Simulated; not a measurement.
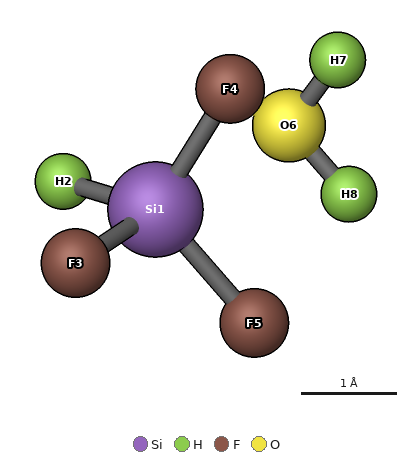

Figure 1. The starting structure (ball-and-stick view, seen at a tilt; atoms are numbered from 1 in the order of the input). Bond lengths as drawn: F–Si 1.61 to 1.62 Å, H–O 0.97 Å and H–Si 1.46 Å.

# Nudged elastic band, with input and output: SiH$_{3}$OF$_{3}$

- system: SiH$_{3}$OF$_{3}$
- method: RKS B3LYP/def2-SVP

It belongs to a series of runs on one base structure; here: band between the two ends. Figures and captions count atoms from 1; the log counts them from 0 in places.

**Input file**
```yaml
crystal:
  periodic: [false, false, false]
  atoms:
    - { symbol: Si, position_ang: [0.254294, 0.020908, 0.029782] }
    - { symbol: H, position_ang: [0.558922, 0.442082, 1.392527] }
    - { symbol: F, position_ang: [1.64693, 0.074412, -0.78598] }
    - { symbol: F, position_ang: [-0.711696, 1.001948, -0.81638] }
    - { symbol: F, position_ang: [-0.223268, -1.512818, -0.14589] }
    - { symbol: O, position_ang: [-1.988713, -0.087491, 1.241222] }
    - { symbol: H, position_ang: [-2.543615, 0.43544, 0.643357] }
    - { symbol: H, position_ang: [-2.254856, -1.004181, 1.075261] }
basis:
  gaussian: { orbitals: def2-SVP }
hamiltonian:
  xc: b3lyp
neb:
  order_check: false
  images: 7
  f_tol: 0.05
  max_iterations: 60
  final_atoms:
    - { symbol: Si, position_ang: [-0.21874878, -0.23721597, -0.88075811] }
    - { symbol: H, position_ang: [-1.4331304, 0.87921239, 3.50801651] }
    - { symbol: F, position_ang: [1.30480255, -0.46867285, -0.45011237] }
    - { symbol: F, position_ang: [-0.34532534, 1.20819876, -1.53938417] }
    - { symbol: F, position_ang: [-0.56000298, -1.34647939, -1.98328499] }
    - { symbol: O, position_ang: [-1.23981079, -0.30078109, 0.38222633] }
    - { symbol: H, position_ang: [-1.39151349, -1.13557746, 0.84069143] }
    - { symbol: H, position_ang: [-1.37827278, 0.7716156, 2.75650437] }
  initial_path:
    images:
      - { positions_ang: [[0.254294, 0.020908, 0.029782], [0.558922, 0.442082, 1.392527], [1.64693, 0.074412, -0.78598], [-0.711696, 1.001948, -0.81638], [-0.223268, -1.512818, -0.14589], [-1.988713, -0.087491, 1.241222], [-2.543615, 0.43544, 0.643357], [-2.254856, -1.004181, 1.075261]] }
      - { positions_ang: [[0.18733833, 0.00807493, 0.01455046], [0.43516519, 0.3492107, 1.48798907], [1.60061341, 0.03402554, -0.74499592], [-0.72474413, 1.06364883, -0.76262326], [-0.36862887, -1.47000794, -0.22308509], [-1.9575026, -0.05600536, 1.09846574], [-2.51839859, 0.17353587, 0.52219421], [-1.91584475, -0.73218257, 1.24140381]] }
      - { positions_ang: [[0.12038267, -0.00475813, -0.00068108], [0.31140838, 0.25633939, 1.58345113], [1.55429683, -0.00636092, -0.70401185], [-0.73779225, 1.12534966, -0.70886652], [-0.51398974, -1.42719788, -0.30028019], [-1.9262922, -0.02451971, 0.95570947], [-2.49318218, -0.08836827, 0.40103141], [-1.5768335, -0.46018413, 1.40754662]] }
      - { positions_ang: [[0.053427, -0.0175912, -0.01591262], [0.18765157, 0.16346809, 1.6789132], [1.50798024, -0.04674738, -0.66302777], [-0.75084038, 1.18705048, -0.65510978], [-0.65935061, -1.38438782, -0.37747528], [-1.89508181, 0.00696593, 0.81295321], [-2.46796577, -0.3502724, 0.27986862], [-1.23782224, -0.1881857, 1.57368943]] }
      - { positions_ang: [[-0.01352866, -0.03042426, -0.03114415], [0.06389477, 0.07059679, 1.77437526], [1.46166365, -0.08713384, -0.62204369], [-0.76388851, 1.24875131, -0.60135305], [-0.80471149, -1.34157776, -0.45467037], [-1.86387141, 0.03845158, 0.67019695], [-2.44274936, -0.61217654, 0.15870583], [-0.89881099, 0.08381273, 1.73983223]] }
      - { positions_ang: [[-0.06483369, -0.08212219, -0.24354764], [-0.31036152, 0.27275069, 2.20778557], [1.42244838, -0.18251859, -0.57906086], [-0.65924771, 1.23861317, -0.83586083], [-0.74353436, -1.34280317, -0.83682403], [-1.70785625, -0.04635659, 0.59820429], [-2.17994039, -0.74302677, 0.32920223], [-1.01867644, 0.25576345, 1.99400027]] }
      - { positions_ang: [[-0.11613872, -0.13382012, -0.45595113], [-0.68461781, 0.47490459, 2.64119588], [1.3832331, -0.27790334, -0.53607803], [-0.55460692, 1.22847504, -1.07036861], [-0.68235723, -1.34402858, -1.21897768], [-1.5518411, -0.13116476, 0.52621164], [-1.91713142, -0.873877, 0.49969863], [-1.13854189, 0.42771417, 2.2481683]] }
      - { positions_ang: [[-0.16744375, -0.18551804, -0.66835462], [-1.05887411, 0.67705849, 3.0746062], [1.34401783, -0.3732881, -0.4930952], [-0.44996613, 1.2183369, -1.30487639], [-0.62118011, -1.34525398, -1.60113133], [-1.39582594, -0.21597292, 0.45421899], [-1.65432246, -1.00472723, 0.67019503], [-1.25840733, 0.59966488, 2.50233634]] }
      - { positions_ang: [[-0.21874878, -0.23721597, -0.88075811], [-1.4331304, 0.87921239, 3.50801651], [1.30480255, -0.46867285, -0.45011237], [-0.34532534, 1.20819876, -1.53938417], [-0.56000298, -1.34647939, -1.98328499], [-1.23981079, -0.30078109, 0.38222633], [-1.39151349, -1.13557746, 0.84069143], [-1.37827278, 0.7716156, 2.75650437]] }
```

Machine: 2 threads of Arm Neoverse V1, 24 GiB of memory available, shared host.

Launch command:
```bash
dft run input.yaml --threads 2 --pin off --max-ram 3072MiB --backend cpu --events-out ev --progress --plain --runs-dir out
```

**The program's output**
```
Engine: dft, aarch64-unknown-linux-gnu
Functional definition: B3LYP
  parameter a0 = 0.2
  parameter ax = 0.72
  parameter ac = 0.81
  exchange = (1 - a0 - ax)*slater_x + ax*b88_x + a0*exact_x
  correlation = (1 - ac)*vwn_rpa_c + ac*lyp_c
887 factors; integrals over basis functions are off by at most 4.8e-4 eV
mean field evaluation 1: about -18112.3535 eV, gradient 6.6e1 eV
mean field evaluation 2: about -18103.9530 eV, gradient 9.8e1 eV
mean field evaluation 4: about -18119.0783 eV, gradient 2.0e0 eV
mean field evaluation 8: about -18119.0939 eV, gradient 4.5e-2 eV
mean field -18119.09391328 eV, -665.8644197500 hartree, gradient 9.6e-6 eV, S^2 0.000000; 0 other end points of the search recorded, 0 dependent functions left out
the calculation of the forces begins
reference -18119.09411603 eV, -665.8644272010 hartree; 26, 26 occupied and 63, 63 virtual orbitals, 887 factors
885 factors; integrals over basis functions are off by at most 4.1e-4 eV
mean field evaluation 16: about -18112.5383 eV, gradient 6.7e1 eV
mean field -18119.63174051 eV, -665.8841845362 hartree, gradient 6.8e-5 eV, S^2 0.000000; 0 other end points of the search recorded, 0 dependent functions left out
[... from here on the field's lines of each further geometry are left out, up to the last ...]
NEB iter   1: max|band force component| = 3.752e1 eV/Å  barrier→ = 5.1342 eV  barrier← = 5.6721 eV  Δτ_max = 0.2000 Å  (223 SCF iters)
NEB iter   2: max|band force component| = 5.766e0 eV/Å  barrier→ = 2.6996 eV  barrier← = 3.2374 eV  Δτ_max = 0.2000 Å  (198 SCF iters)
NEB iter   3: max|band force component| = 3.406e0 eV/Å  barrier→ = 2.0398 eV  barrier← = 2.5776 eV  Δτ_max = 0.2000 Å  (185 SCF iters)
NEB iter   4: max|band force component| = 2.653e0 eV/Å  barrier→ = 1.7564 eV  barrier← = 2.2943 eV  Δτ_max = 0.2000 Å  (191 SCF iters)
NEB iter   5: max|band force component| = 1.683e0 eV/Å  barrier→ = 1.0748 eV  barrier← = 1.6127 eV  Δτ_max = 0.2000 Å  (180 SCF iters)
NEB iter   6: max|band force component| = 1.120e0 eV/Å  barrier→ = 0.9801 eV  barrier← = 1.5179 eV  Δτ_max = 0.1999 Å  (178 SCF iters)
NEB iter   7: max|band force component| = 6.481e-1 eV/Å  barrier→ = 0.9422 eV  barrier← = 1.4801 eV  Δτ_max = 0.1305 Å  (171 SCF iters)
NEB iter   8: max|band force component| = 1.465e0 eV/Å  barrier→ = 0.8292 eV  barrier← = 1.3670 eV  CI = image 4  Δτ_max = 0.1947 Å  (169 SCF iters)
NEB iter   9: max|band force component| = 2.126e0 eV/Å  barrier→ = 1.2621 eV  barrier← = 1.7999 eV  CI = image 4  Δτ_max = 0.2000 Å  (170 SCF iters)
NEB iter  10: max|band force component| = 1.335e0 eV/Å  barrier→ = 1.7962 eV  barrier← = 2.3341 eV  CI = image 4  Δτ_max = 0.1964 Å  (172 SCF iters)
NEB iter  11: max|band force component| = 8.951e-1 eV/Å  barrier→ = 1.7668 eV  barrier← = 2.3046 eV  CI = image 4  Δτ_max = 0.1979 Å  (168 SCF iters)
NEB iter  12: max|band force component| = 1.147e0 eV/Å  barrier→ = 1.6343 eV  barrier← = 2.1721 eV  CI = image 4  Δτ_max = 0.1011 Å  (171 SCF iters)
NEB iter  13: max|band force component| = 3.918e-1 eV/Å  barrier→ = 1.7221 eV  barrier← = 2.2599 eV  CI = image 4  Δτ_max = 0.0639 Å  (168 SCF iters)
NEB iter  14: max|band force component| = 1.697e-1 eV/Å  barrier→ = 1.7171 eV  barrier← = 2.2550 eV  CI = image 4  Δτ_max = 0.0174 Å  (162 SCF iters)
NEB iter  15: max|band force component| = 8.379e-2 eV/Å  barrier→ = 1.7150 eV  barrier← = 2.2529 eV  CI = image 4  Δτ_max = 0.0677 Å  (160 SCF iters)
NEB iter  16: max|band force component| = 1.623e-1 eV/Å  barrier→ = 1.7133 eV  barrier← = 2.2511 eV  CI = image 4  Δτ_max = 0.0259 Å  (158 SCF iters)
NEB iter  17: max|band force component| = 5.657e-2 eV/Å  barrier→ = 1.7121 eV  barrier← = 2.2500 eV  CI = image 4  Δτ_max = 0.0341 Å  (166 SCF iters)
NEB iter  18: max|band force component| = 7.435e-2 eV/Å  barrier→ = 1.7102 eV  barrier← = 2.2480 eV  CI = image 4  Δτ_max = 0.0170 Å  (161 SCF iters)
NEB iter  19: max|band force component| = 6.201e-2 eV/Å  barrier→ = 1.7090 eV  barrier← = 2.2469 eV  CI = image 4  Δτ_max = 0.0341 Å  (162 SCF iters)
NEB iter  20: max|band force component| = 5.520e-2 eV/Å  barrier→ = 1.7062 eV  barrier← = 2.2440 eV  CI = image 4  Δτ_max = 0.0341 Å  (156 SCF iters)
NEB iter  21: max|band force component| = 4.939e-2 eV/Å  barrier→ = 1.7035 eV  barrier← = 2.2413 eV  CI = image 4  Δτ_max = 0.0324 Å  (157 SCF iters)
NEB iter  22: max|band force component| = 7.415e-2 eV/Å  barrier→ = 1.7004 eV  barrier← = 2.2382 eV  CI = image 4  Δτ_max = 0.0341 Å  (24 SCF iters)
NEB iter  23: max|band force component| = 9.469e-2 eV/Å  barrier→ = 1.6971 eV  barrier← = 2.2349 eV  CI = image 4  Δτ_max = 0.0341 Å  (159 SCF iters)
NEB iter  24: max|band force component| = 1.075e-1 eV/Å  barrier→ = 1.6937 eV  barrier← = 2.2316 eV  CI = image 4  Δτ_max = 0.0682 Å  (162 SCF iters)
NEB iter  25: max|band force component| = 8.446e-2 eV/Å  barrier→ = 1.6903 eV  barrier← = 2.2282 eV  CI = image 4  Δτ_max = 0.0682 Å  (157 SCF iters)
NEB iter  26: max|band force component| = 7.576e-2 eV/Å  barrier→ = 1.6875 eV  barrier← = 2.2253 eV  CI = image 4  Δτ_max = 0.0679 Å  (163 SCF iters)
NEB iter  27: max|band force component| = 7.008e-2 eV/Å  barrier→ = 1.6846 eV  barrier← = 2.2225 eV  CI = image 4  Δτ_max = 0.0407 Å  (163 SCF iters)
NEB iter  28: max|band force component| = 7.874e-2 eV/Å  barrier→ = 1.6817 eV  barrier← = 2.2195 eV  CI = image 4  Δτ_max = 0.0424 Å  (160 SCF iters)
NEB iter  29: max|band force component| = 8.484e-2 eV/Å  barrier→ = 1.6778 eV  barrier← = 2.2157 eV  CI = image 4  Δτ_max = 0.0337 Å  (163 SCF iters)
NEB iter  30: max|band force component| = 9.670e-2 eV/Å  barrier→ = 1.6737 eV  barrier← = 2.2115 eV  CI = image 4  Δτ_max = 0.0278 Å  (160 SCF iters)
NEB iter  31: max|band force component| = 1.044e-1 eV/Å  barrier→ = 1.6691 eV  barrier← = 2.2070 eV  CI = image 4  Δτ_max = 0.0341 Å  (165 SCF iters)
NEB iter  32: max|band force component| = 1.136e-1 eV/Å  barrier→ = 1.6640 eV  barrier← = 2.2019 eV  CI = image 4  Δτ_max = 0.0314 Å  (159 SCF iters)
NEB iter  33: max|band force component| = 1.229e-1 eV/Å  barrier→ = 1.6587 eV  barrier← = 2.1965 eV  CI = image 4  Δτ_max = 0.0342 Å  (165 SCF iters)
NEB iter  34: max|band force component| = 1.304e-1 eV/Å  barrier→ = 1.6524 eV  barrier← = 2.1903 eV  CI = image 4  Δτ_max = 0.0450 Å  (163 SCF iters)
NEB iter  35: max|band force component| = 1.438e-1 eV/Å  barrier→ = 1.6457 eV  barrier← = 2.1835 eV  CI = image 4  Δτ_max = 0.0321 Å  (162 SCF iters)
NEB iter  36: max|band force component| = 1.434e-1 eV/Å  barrier→ = 1.6396 eV  barrier← = 2.1775 eV  CI = image 4  Δτ_max = 0.0378 Å  (161 SCF iters)
NEB iter  37: max|band force component| = 1.467e-1 eV/Å  barrier→ = 1.6342 eV  barrier← = 2.1720 eV  CI = image 4  Δτ_max = 0.0300 Å  (163 SCF iters)
NEB iter  38: max|band force component| = 1.371e-1 eV/Å  barrier→ = 1.6292 eV  barrier← = 2.1670 eV  CI = image 4  Δτ_max = 0.0284 Å  (166 SCF iters)
NEB iter  39: max|band force component| = 1.228e-1 eV/Å  barrier→ = 1.6251 eV  barrier← = 2.1629 eV  CI = image 4  Δτ_max = 0.0275 Å  (166 SCF iters)
NEB iter  40: max|band force component| = 9.943e-2 eV/Å  barrier→ = 1.6216 eV  barrier← = 2.1594 eV  CI = image 4  Δτ_max = 0.0307 Å  (167 SCF iters)
NEB iter  41: max|band force component| = 6.548e-2 eV/Å  barrier→ = 1.6185 eV  barrier← = 2.1563 eV  CI = image 4  Δτ_max = 0.0312 Å  (166 SCF iters)
the calculation of the forces begins
reference -18119.62841764 eV, -665.8840624231 hartree; 26, 26 occupied and 63, 63 virtual orbitals, 885 factors
889 factors; integrals over basis functions are off by at most 9.8e-4 eV
mean field -18117.47757649 eV, -665.8050204687 hartree, gradient 6.6e-5 eV, S^2 0.000000; 1 other end points of the search recorded, 0 dependent functions left out
the calculation of the forces begins
reference -18117.47777014 eV, -665.8050275853 hartree; 26, 26 occupied and 63, 63 virtual orbitals, 889 factors
NEB iter  42: max|band force component| = 3.541e-2 eV/Å  barrier→ = 1.6163 eV  barrier← = 2.1542 eV  CI = image 4  Δτ_max = 0.0000 Å  (338 SCF iters)
```

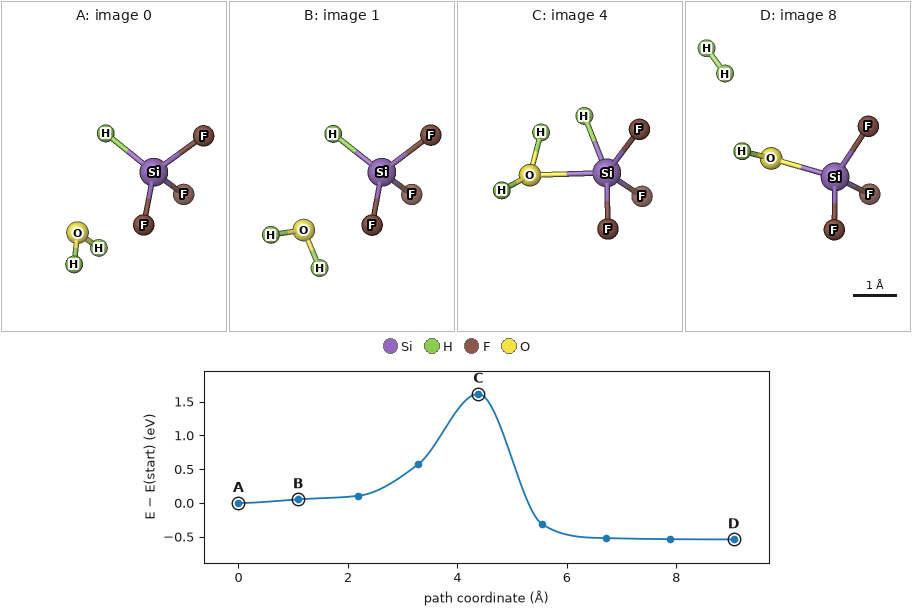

Figure 2. Images of the last band (counted from 0; ball-and-stick, seen at a tilt) above the energy along the path; the line is a cubic interpolation that uses the forces. The highest image is number 4, 1.616 eV above the start and 2.154 eV above the end (the climbing image); the end lies 0.538 eV below the start. The path is 9.05 Å long. The band converged in 42 iterations.

```
Total energy: -18117.47777014 eV, -665.8050275853 hartree
Atom 0 at    -0.269346     0.031526    -0.119087 Å, force     0.014703    -0.002290     0.019415 eV/Å
Atom 1 at    -0.060494     0.757590     1.389536 Å, force    -0.016684     0.012941    -0.018959 eV/Å
Atom 2 at     1.154447    -0.703530     0.085682 Å, force    -0.009849    -0.003454     0.006519 eV/Å
Atom 3 at    -0.258170     1.468701    -0.844228 Å, force     0.011960     0.009224    -0.013365 eV/Å
Atom 4 at    -0.833575    -0.895937    -1.332822 Å, force    -0.008869     0.012027    -0.004819 eV/Å
Atom 5 at    -1.702718    -0.354617     0.908284 Å, force     0.021606    -0.006855     0.037695 eV/Å
Atom 6 at    -2.284193    -1.136235     0.915398 Å, force    -0.001096     0.004247    -0.001524 eV/Å
Atom 7 at    -1.007953     0.202802     1.631137 Å, force    -0.011770    -0.025840    -0.024962 eV/Å
Dipole moment:    -0.572940    -0.276496     0.621190 e Å
this run last wrote the band of iteration 42 to [file]; this run last wrote the band within `neb.f_tol` of iteration 21 to [file]
```

**The last band as extended XYZ (Å, eV, eV/Å)**
```
8
Properties=species:S:1:pos:R:3:forces:R:3 image=0 energy=-18119.09391
Si    0.2543    0.0209    0.0298   -0.0002  -0.0026  -0.0144
H     0.5589    0.4421    1.3925    0.0008   0.0033   0.0073
F     1.6469    0.0744   -0.7860   -0.0006   0.0006   0.0060
F    -0.7117    1.0019   -0.8164   -0.0019  -0.0068   0.0014
F    -0.2233   -1.5128   -0.1459   -0.0032   0.0038  -0.0005
O    -1.9887   -0.0875    1.2412    0.0003  -0.0010  -0.0001
H    -2.5436    0.4354    0.6434    0.0018   0.0041   0.0025
H    -2.2549   -1.0042    1.0753    0.0031  -0.0013  -0.0023
8
Properties=species:S:1:pos:R:3:forces:R:3 image=1 energy=-18119.03859
Si    0.2496    0.0470   -0.0292    0.0009  -0.0025   0.0044
H     0.5044    0.2547    1.3937    0.0083   0.0074   0.0008
F     1.7021    0.0409   -0.7361   -0.0003   0.0054  -0.0062
F    -0.5527    1.2090   -0.8000   -0.0111  -0.0110  -0.0023
F    -0.3665   -1.3933   -0.4206    0.0095  -0.0111   0.0140
O    -2.0261    0.0520    1.1100    0.0049   0.0048   0.0093
H    -2.6515   -0.1453    0.3972   -0.0112   0.0380  -0.0099
H    -2.1214   -0.6945    1.7189   -0.0009  -0.0310  -0.0102
8
Properties=species:S:1:pos:R:3:forces:R:3 image=2 energy=-18118.98653
Si    0.2013    0.0569   -0.0992    0.0266  -0.0050   0.0022
H     0.3868    0.1552    1.3474    0.0301  -0.0394   0.0017
F     1.6943   -0.1202   -0.6881    0.0240   0.0389  -0.0517
F    -0.3724    1.3783   -0.8036   -0.0232  -0.0137   0.0112
F    -0.5584   -1.2546   -0.6632    0.0238  -0.0324   0.0383
O    -2.1047    0.0362    0.9703   -0.0178   0.0259   0.0073
H    -2.4508   -0.8062    0.6399   -0.0119   0.0284  -0.0223
H    -2.0581   -0.0754    1.9303   -0.0516  -0.0027   0.0133
8
Properties=species:S:1:pos:R:3:forces:R:3 image=3 energy=-18118.51926
Si   -0.0032    0.0988   -0.1035    0.1634   0.0199  -0.0179
H     0.1583    0.5321    1.3056    0.1078  -0.1425  -0.0540
F     1.4946   -0.4939   -0.2868    0.2015   0.1325  -0.2391
F    -0.2357    1.4617   -0.9272    0.0128  -0.0045  -0.0573
F    -0.7706   -1.0253   -1.0003    0.0316  -0.0834   0.1978
O    -1.9519   -0.1437    0.9400   -0.1339   0.1471   0.0510
H    -2.3433   -1.0290    0.8670   -0.0224   0.0701  -0.0144
H    -1.6102   -0.0304    1.8390   -0.3607  -0.1392   0.1339
8
Properties=species:S:1:pos:R:3:forces:R:3 image=4 energy=-18117.47758
Si   -0.2693    0.0315   -0.1191    0.0147  -0.0023   0.0194
H    -0.0605    0.7576    1.3895   -0.0167   0.0129  -0.0190
F     1.1544   -0.7035    0.0857   -0.0098  -0.0035   0.0065
F    -0.2582    1.4687   -0.8442    0.0120   0.0092  -0.0134
F    -0.8336   -0.8959   -1.3328   -0.0089   0.0120  -0.0048
O    -1.7027   -0.3546    0.9083    0.0216  -0.0069   0.0377
H    -2.2842   -1.1362    0.9154   -0.0011   0.0042  -0.0015
H    -1.0080    0.2028    1.6311   -0.0118  -0.0258  -0.0250
8
Properties=species:S:1:pos:R:3:forces:R:3 image=5 energy=-18119.40602
Si   -0.4458   -0.2028   -0.3239   -0.1236  -0.1314  -0.1412
H    -0.0321    0.9808    1.9264    0.0486   0.1393   0.2578
F     0.9362   -0.7489    0.2695   -0.0918   0.0002   0.0140
F    -0.2519    1.3457   -0.6656   -0.0655  -0.0654   0.0783
F    -0.6884   -0.9785   -1.7033    0.0182  -0.0846  -0.1776
O    -1.7381   -0.4619    0.6410   -0.0190  -0.0393  -0.0997
H    -2.3459   -1.1880    0.4640    0.0128  -0.0576  -0.1608
H    -0.6960    0.6239    2.0258    0.2202   0.2388   0.2293
8
Properties=species:S:1:pos:R:3:forces:R:3 image=6 energy=-18119.61261
Si   -0.4255   -0.2336   -0.6092    0.0003  -0.0021  -0.0036
H    -0.2545    1.0458    2.7879   -0.0020   0.0031   0.0175
F     0.8787   -0.7470    0.1633   -0.0025  -0.0019  -0.0074
F    -0.2678    1.3237   -0.9070    0.0017  -0.0006  -0.0056
F    -0.4723   -1.0232   -2.0013   -0.0002  -0.0030  -0.0062
O    -1.7853   -0.4411    0.2569   -0.0003  -0.0006  -0.0085
H    -2.0665   -1.3277    0.5112    0.0035  -0.0005   0.0043
H    -0.8688    0.7734    2.4320   -0.0005   0.0056   0.0095
8
Properties=species:S:1:pos:R:3:forces:R:3 image=7 energy=-18119.62820
Si   -0.3347   -0.1944   -0.7711    0.0013  -0.0006   0.0002
H    -0.7948    0.7935    3.3019   -0.0035  -0.0010   0.0041
F     1.0500   -0.3071    0.0225    0.0019  -0.0001  -0.0037
F    -0.3932    1.2262   -1.4910    0.0003  -0.0008  -0.0029
F    -0.3231   -1.3446   -1.8845   -0.0018  -0.0008  -0.0004
O    -1.6243   -0.3088    0.2122   -0.0002   0.0022  -0.0009
H    -1.8241   -1.1421    0.6546    0.0026   0.0011   0.0019
H    -1.0179    0.6477    2.5893   -0.0006  -0.0002   0.0016
8
Properties=species:S:1:pos:R:3:forces:R:3 image=8 energy=-18119.63174
Si   -0.2187   -0.2372   -0.8808   -0.0024   0.0033  -0.0005
H    -1.4331    0.8792    3.5080    0.0005   0.0009  -0.0002
F     1.3048   -0.4687   -0.4501    0.0012  -0.0013   0.0006
F    -0.3453    1.2082   -1.5394    0.0031   0.0044  -0.0035
F    -0.5600   -1.3465   -1.9833    0.0012  -0.0008  -0.0050
O    -1.2398   -0.3008    0.3822   -0.0029  -0.0048   0.0038
H    -1.3915   -1.1356    0.8407   -0.0003  -0.0019   0.0063
H    -1.3783    0.7716    2.7565   -0.0003   0.0003  -0.0015
```

**Results in brief**

```tsv
quantity	value
outcome	converged
highest image above the start	1.616 eV
highest image above the end	2.154 eV
wall time	7.3 min (CPU time 14 min)
peak memory	0.18 GiB
```

**Remarks**

Whether the highest image is a saddle point, and of what order, was not checked.
